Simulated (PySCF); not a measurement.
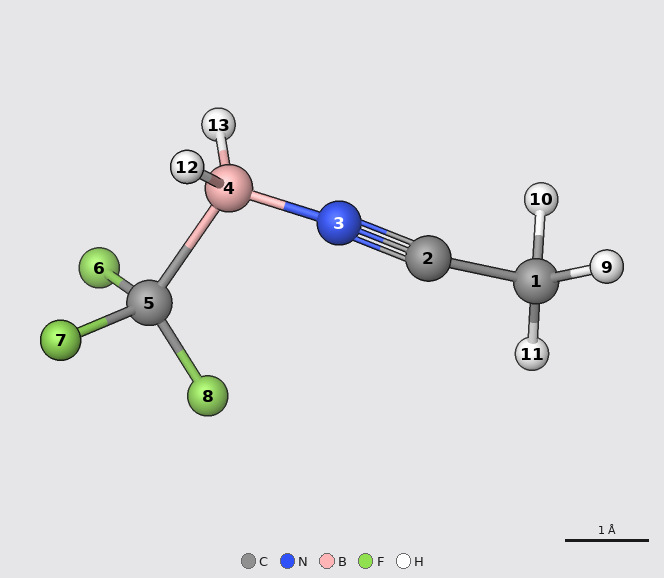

Atoms carry their numbers in the input. Geometry: a frame of a GFN2-xTB molecular-dynamics simulation, not a minimum.

How are the neighbours of atom 3 arranged?

Answer. N3 has 2 neighbours (C2 at 1.16, B4 at 1.40 Å); the arrangement is linear.

How are the neighbours of atom 1 arranged?

Answer. C1 has 4 neighbours (C2 at 1.45, H9 at 1.10, H10 at 1.19, H11 at 1.10 Å); the arrangement is tetrahedral.

What is the geometry at C2?

Answer. C2 has 2 neighbours (C1 at 1.45, N3 at 1.16 Å); the arrangement is bent.

Describe the coordination of atom 4.

Answer. B4 has 4 neighbours (N3 at 1.40, C5 at 1.77, H12 at 1.26, H13 at 1.18 Å); the arrangement is tetrahedral.

What is the dihedral angle N3–B4–C5–F6?

Answer. 126° in size, that is anticlinal.

The PBE0/pcSseg-1 NMR shielding run behind this (13 atoms in its input) needed 39 s of wall time on one thread (processor not recorded).
